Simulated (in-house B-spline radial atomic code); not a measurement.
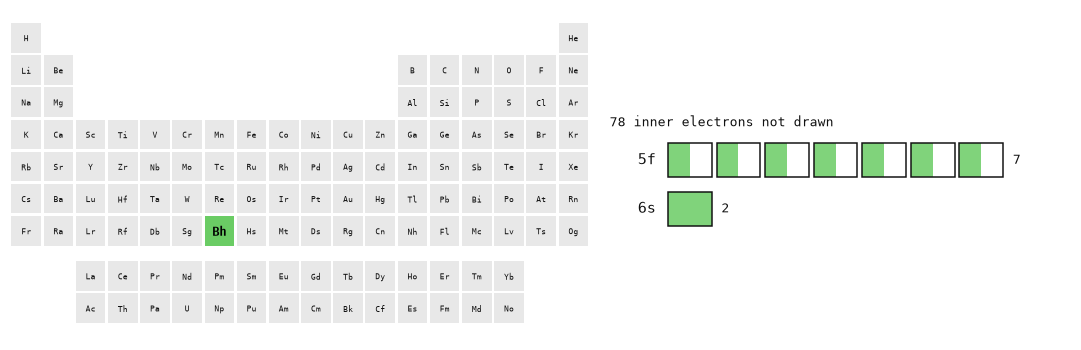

Fig. 1: Left, the place of bohrium in the periodic table; right, the outer shells as the input fills them: a box for each of the 2l + 1 orbitals, shaded by the share of the shell that is filled, with the electron count at the right.

RPA and GW calculation for Bh²⁰⁺

System: Bh²⁰⁺, configuration [Xe] 4f14 5d10 5f7 6s2.
Method: RPA, second-order and SOSEX correlation energies and G0W0 (contour deformation) on a non-relativistic mean field, all electrons, B-spline basis (in-house B-spline radial atomic code).

**Input file**
```
Z = 107
electrons = 87.0
configuration = [Xe] 4f14 5d10 5f7 6s2
hamiltonian = nr
method = oep
lmax = 9
spin_polarised = True
box_radius = 4.08
intervals = 72
```

The run was one of a batch that the task file lists, launched with:
```bash
python <driver script> task.json out
```

The program writes its results to a structured record and prints no log; tables and figures of this report are taken from that record.

**What the run reported**

| quantity | value |
| --- | --- |
| outcome | refused by the program |
| hardware | 1 thread of Arm Neoverse N1, 16 GiB of memory available, shared host |

**What went wrong**

The program refused the input; the driver noted: an empty level lies below or at an occupied one.

The calculation behind this lasted 1.3 s of wall time on one thread of Arm Neoverse N1. The machine was shared with other jobs.
